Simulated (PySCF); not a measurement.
C₇H₃CuF₆O₂: excited-state calculation

System: C₇H₃CuF₆O₂ (Cu(hfac)(C2H2)), SMILES FC(F)(F)C1=CC(=[O]->[Cu]2(<-[CH]#[CH]->2)[O]1)C(F)(F)F.
Method: TDDFT CAM-B3LYP/def2-SVPD, vertical, gas phase, core orbitals frozen in the response (PySCF 2.14.0).

The geometry comes from this level: PBE0-D3(BJ)/def2-SVP. It belongs to a series of runs on one base structure; here: donor: vtms to C2H2.

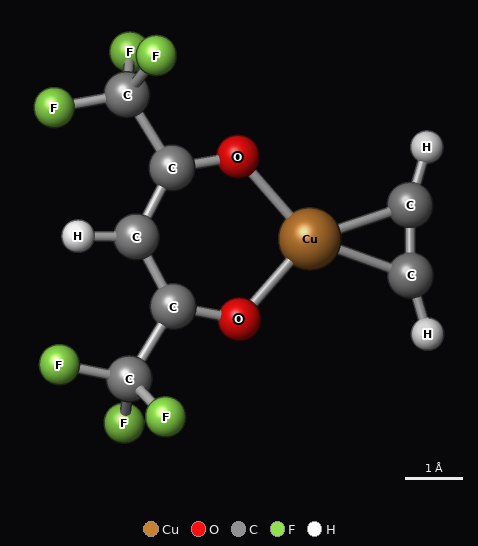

*The structure (ball-and-stick view, seen at a tilt). Sticks mark near contacts.*

Bond lengths as drawn: Cu–O 1.95 to 1.96 Å, C–C 1.24 to 1.54 Å, C–Cu 1.97 Å, C–F 1.33 Å, C–H 1.08 to 1.09 Å and C–O 1.25 Å.

Input file:
```
{"job": {"kind": "uv", "xc": "CAM-B3LYP", "basis": "def2-SVPD", "ip": false, "nstates": 15}, "charge": 0, "multiplicity": 1}
Cu    -0.547650    -1.755085     0.419540
O      1.132000    -1.020853    -0.264316
C      1.295180     0.200238    -0.484924
C      2.706358     0.544196    -0.989363
F      3.020359    -0.221056    -2.028632
F      3.596493     0.319848    -0.023646
F      2.820521     1.817479    -1.365086
C      0.380603     1.248302    -0.313136
C     -0.920337     1.041208     0.163165
C     -1.841515     2.260897     0.323576
F     -2.913491     2.123945    -0.452655
F     -1.241607     3.405579     0.000592
F     -2.253271     2.353066     1.585309
O     -1.468643    -0.035339     0.492065
H      0.692408     2.260053    -0.558541
C     -1.645822    -3.277560     1.019595
C     -0.522934    -3.704441     0.696045
H     -2.670668    -3.210568     1.360416
H      0.319246    -4.356459     0.504587
```

The first line tells a small driver script what to run in PySCF; the rest is the geometry in Å.

Run as:
```bash
OMP_NUM_THREADS=2 python <driver script> task.json out
```

The program's output:
```
coarse grid: 93280 points
cycle   1  E = -2656.2875903930  dE =  3.516e+00  |g| = 2.893e+00  |ddm| = 1.148e+01
cycle   2  E = -2655.0744617204  dE =  1.213e+00  |g| = 3.735e+00  |ddm| = 2.807e+01
cycle   3  E = -2657.4156527046  dE = -2.341e+00  |g| = 3.330e-01  |ddm| = 2.474e+01
cycle   4  E = -2657.4150250981  dE =  6.276e-04  |g| = 3.592e-01  |ddm| = 1.213e+00
cycle   5  E = -2657.4367894433  dE = -2.176e-02  |g| = 7.131e-02  |ddm| = 6.705e-01
cycle   6  E = -2657.4375155853  dE = -7.261e-04  |g| = 1.254e-02  |ddm| = 1.648e-01
cycle   7  E = -2657.4375442861  dE = -2.870e-05  |g| = 1.020e-02  |ddm| = 2.950e-02
cycle   8  E = -2657.4375569794  dE = -1.269e-05  |g| = 4.339e-03  |ddm| = 2.501e-02
cycle   9  E = -2657.4375597220  dE = -2.743e-06  |g| = 8.965e-04  |ddm| = 1.364e-02
final grid: 199656 points
cycle  10  E = -2657.4375827846  dE =  3.430e-07  |g| = 2.007e-03  |ddm| = 1.350e-02
cycle  11  E = -2657.4375799409  dE =  2.844e-06  |g| = 5.092e-03  |ddm| = 1.596e-02
cycle  12  E = -2657.4375833220  dE = -3.381e-06  |g| = 1.555e-04  |ddm| = 1.176e-02
cycle  13  E = -2657.4375833268  dE = -4.849e-09  |g| = 3.238e-05  |ddm| = 2.713e-04
cycle  14  E = -2657.4375833270  dE = -2.310e-10  |g| = 1.767e-05  |ddm| = 1.437e-04
```

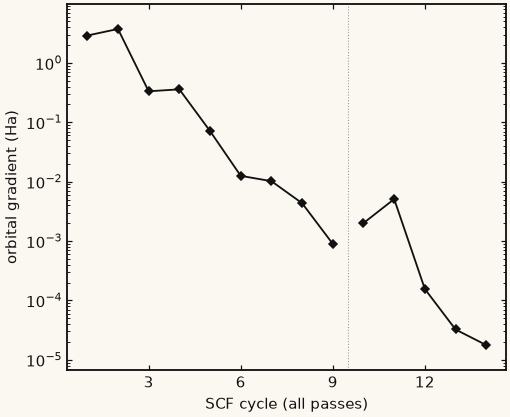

*Convergence of the self-consistent field: orbital gradient against the SCF cycle. The dotted line marks the change from a coarse to the final integration grid.*

The first 9 cycles use a coarse grid, the final grid takes over at cycle 10, and the field converges after 14 cycles in all.

```
converged SCF energy = -2657.4375833270

Static polarisability (au): isotropic 113.474, principal 75.614 131.978 132.829

Singlet excitations
state   eV       nm        f      main configurations
  1   3.9763    311.8   0.00050   H-1->L 0.95
  2   4.5351    273.4   0.19204   H->L 0.95
  3   4.8827    253.9   0.00015   H-3->L+1 0.64, H->L+1 0.32
  4   5.1484    240.8   0.00006   H-2->L 0.71, H-6->L 0.23
  5   5.2676    235.4   0.00826   H-2->L+1 0.83
  6   5.6789    218.3   0.01154   H-4->L+1 0.89
  7   5.7700    214.9   0.00086   H-5->L+1 0.95
  8   5.7846    214.3   0.06676   H-3->L 0.88
  9   5.8606    211.6   0.00022   H-4->L 0.81
 10   5.9845    207.2   0.00001   H-6->L 0.57, H-2->L 0.18, H-4->L 0.17
 11   5.9957    206.8   0.24274   H-5->L 0.58, H-1->L+1 0.35
 12   6.3119    196.4   0.05563   H-1->L+1 0.52, H-5->L 0.39
 13   6.3561    195.1   0.00036   H-1->L+2 0.72, H-7->L 0.15, H-7->L+2 0.10
 14   6.4011    193.7   0.00005   H->L+1 0.62, H-3->L+1 0.31
 15   6.5086    190.5   0.01077   H-3->L+2 0.41, H->L+2 0.37, H-9->L+1 0.10

Triplet excitations (Tamm-Dancoff, eV): 2.8033 3.6921 4.2863 4.5001
```

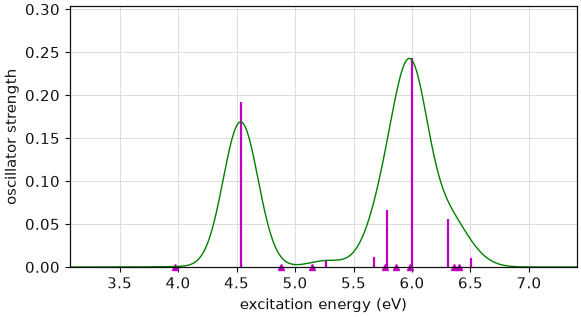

*Computed excitations as sticks (degenerate states added up, dark ones marked on the axis), with a Gaussian envelope of 0.35 eV full width at half maximum, scaled to the tallest.*

Of the 15 states the lowest lies at 3.98 eV (f = 0.001); the strongest line is at 6.00 eV, or 207 nm (f = 0.243).

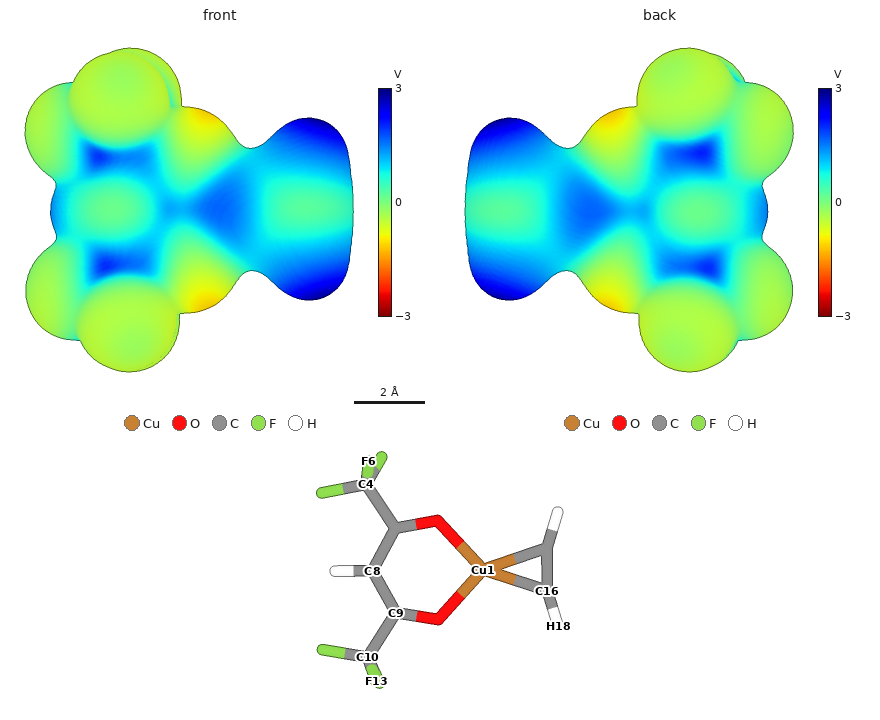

*The molecular electrostatic potential painted on the density surface at 0.004 e/bohr³, seen face on and from behind; red is negative and blue positive. The bare structure is drawn below in the same view.*

Its dipole moment is 4.10 D.

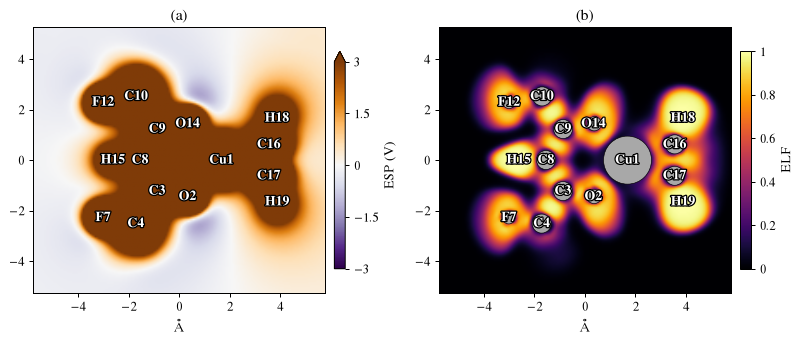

*(a) molecular electrostatic potential; (b) electron localisation function on the plane of atoms Cu1, C16 and C17. Grey discs, where drawn, cover atomic cores.*

C–C (1.24 Å): the ELF peaks at about 0.85 between the atoms (a double or triple bond). C–O (1.25 Å): the ELF peaks at about 0.90 between the atoms (a double or triple bond). Cu–O (1.95 Å): the ELF peaks at about 0.90 in the valence shell of O, 0.6 Å from its nucleus, and is about 0.10 at the midpoint. C–Cu (1.97 Å): the ELF peaks at about 0.75 in the valence shell of C, 0.7 Å from its nucleus, and is about 0.25 at the midpoint.

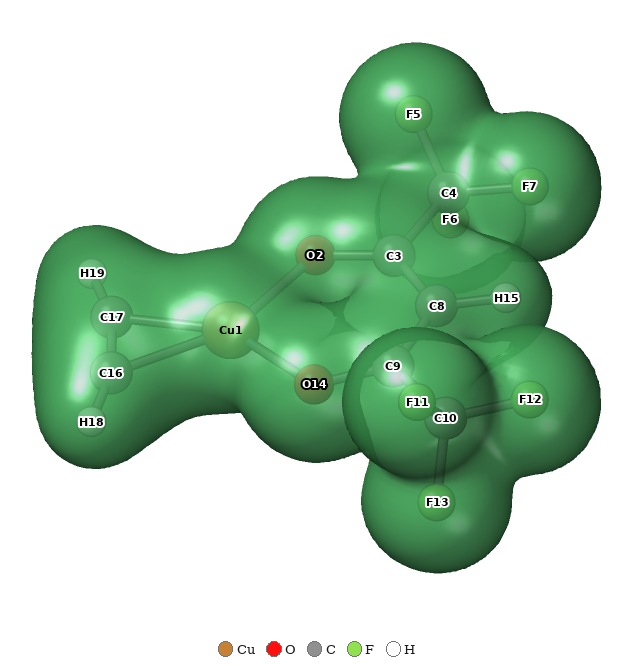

*Isosurface of the total electron density at 0.1 e/Å³ (green), seen at an oblique angle.*

At this value the surface is in one piece. On the grid the lowest density along these lines, outside the cores, is 2.5 e/Å³ (C–C, 1.24 Å), 2.5 e/Å³ (C–O, 1.25 Å), 1.9 e/Å³ (C–F, 1.33 Å) and 0.53 e/Å³ (Cu–O, 1.95 Å).

Results in brief:

| quantity | value |
| --- | --- |
| outcome | converged |
| total energy | −2657.437583 hartree |
| HOMO | −8.82 eV |
| LUMO | −1.41 eV |
| dipole moment | 4.10 D |
| mean polarisability | 113.47 a.u. |
| lowest singlet excitation | 3.98 eV |
| hardware | 2 CPU threads, shared host |
| wall time | 3 min (CPU time 6.4 min) |
| peak memory | 3.5 GiB |

Hardware used: 2 threads of Intel Xeon 6975P-C. The machine was shared with other jobs.
